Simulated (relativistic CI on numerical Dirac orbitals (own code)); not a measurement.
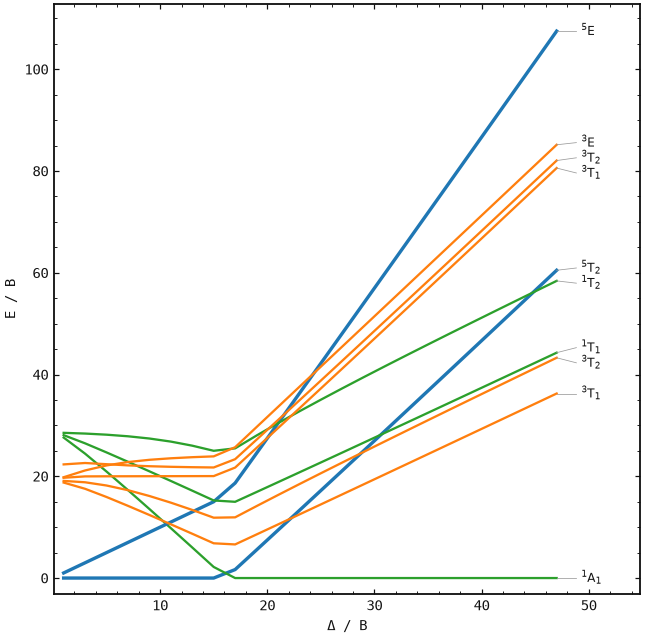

Term energies above the ground term against the cubic field splitting, with B = 1,040 cm⁻¹, C = 3,910 cm⁻¹. Parametric ligand-field model of a d shell (Racah B and C, crystal field, no spin-orbit coupling), computed by exact diagonalisation. Parity subscripts are left off.

For which dⁿ configuration and site is this Tanabe–Sugano diagram drawn?

d⁶ in an octahedral field (d⁴ in a tetrahedral field gives the same diagram). The ground state changes: ⁵T₂ from Δ/B = 1.00, then ¹A₁ from Δ/B = 17.0. This is a change of spin, from S = 2.0 to S = 0.0, between Δ/B = 15.0 and Δ/B = 17.0. At Δ/B = 23.0 the lowest spin-allowed transitions from ¹A₁ go to ¹T₁ at 21,600 cm⁻¹ (463 nm), ¹T₂ at 34,100 cm⁻¹ (293 nm) and ¹E at 45,200 cm⁻¹ (221 nm).
